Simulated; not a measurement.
**GeH₂N₂ (SMILES [N-]=[N+]=[GeH2]): density, localisation and related maps**

```xyz
5

Ge   -2.4239    2.2427   -0.9952
N    -3.1818    0.0985    1.3532
N    -2.9116    0.7172    0.4943
H    -3.3861    1.3855   -1.9231
H    -1.1830    1.2973   -1.2917
```

Geometry: PBE0-D4/def2-TZVP.

Computed with isolated molecule in a Gaussian basis; Kohn-Sham density functional theory, functional PBE0.

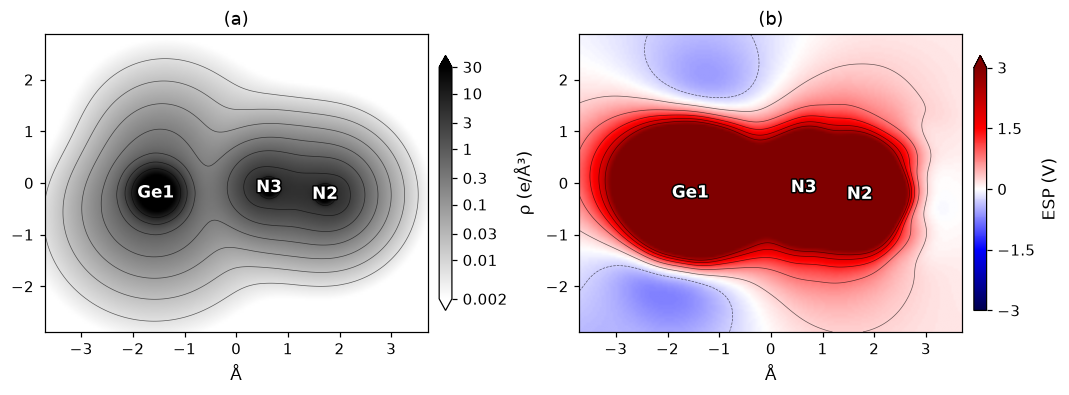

Figure 1. (a) total electron density; (b) molecular electrostatic potential on the plane of atoms Ge1, N3 and N2.

**Interpret the plot.**

- Atoms in the plane: Ge and N.
- N–N (1.09 Å): ρ at the midpoint is about 4.8 e/Å³.
- Ge–N (2.19 Å): the density is about 0.38 e/Å³ at the midpoint.
- In this plane, outside the dense part of the molecule, the potential is most negative (−0.7 V) near N3.

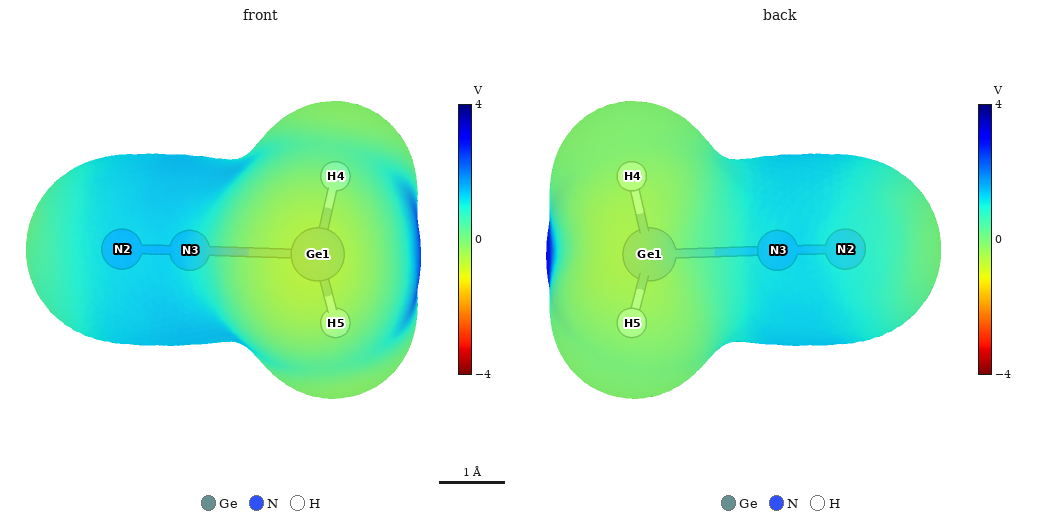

Figure 2. The electrostatic potential painted on the density surface at 0.004 e/bohr³, seen from the front and from behind; the colour scale runs from red (negative) to blue (positive).

**Where is the surface potential most negative and most positive?**

The most negative region (about −0.7 V) lies over H4, the most positive (about +2.9 V) over Ge1.

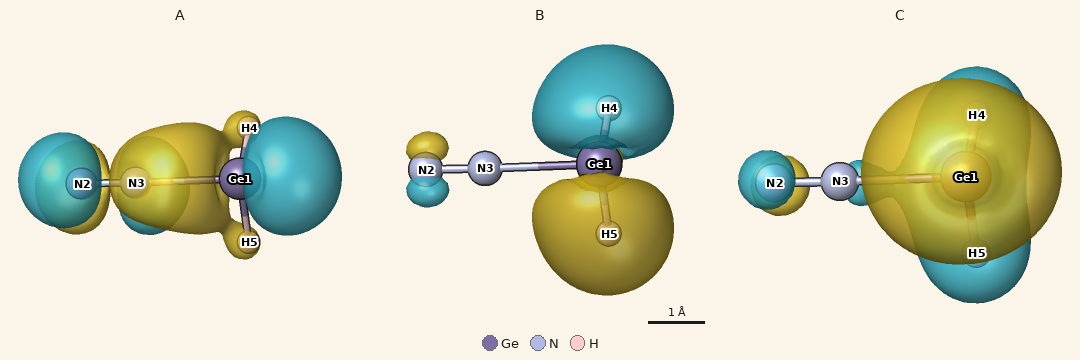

Figure 3. Three frontier orbitals at ±0.1 Å⁻³ᐟ² (yellow and cyan are the two phases), in no order.

**Order the three orbitals by energy and name them.**

B is the HOMO−1 (−8.76 eV). It lies mainly on Ge1 (about 45 %), H4 (about 25 %) and H5 (about 25 %). C is the HOMO (−6.66 eV). It lies mainly on Ge1 (about 70 %), H4 (about 10 %) and H5 (about 10 %). A is the LUMO (−1.77 eV). It lies mainly on N2 (about 35 %), Ge1 (about 30 %) and N3 (about 30 %).

**What is the HOMO–LUMO gap?**

4.89 eV between the orbital energies.

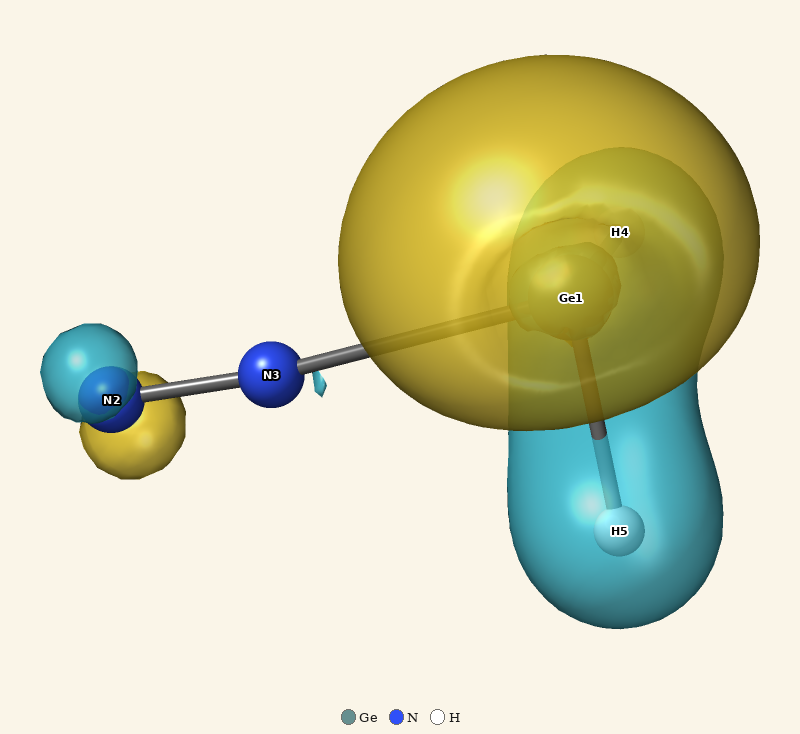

Figure 4. One frontier orbital at ±0.15 Å⁻³ᐟ² (yellow and cyan are the two phases), seen at a tilt.

**Which orbital is it: HOMO or LUMO?**

The HOMO, at −6.66 eV. It lies mainly on Ge1 (about 70 %), H4 (about 10 %) and H5 (about 10 %).

Cost: the run behind this (5 atoms in its input) took 2.6 s of wall time on 2 threads of Intel Xeon Platinum 8259CL (Skylake/Cascade Lake). The command was `dft run input.yaml --threads 2 --pin off --max-ram 4350MiB --events-out events.jsonl --progress --plain --runs-dir runs`. The host was shared, so the time is rough. The program was a development build.
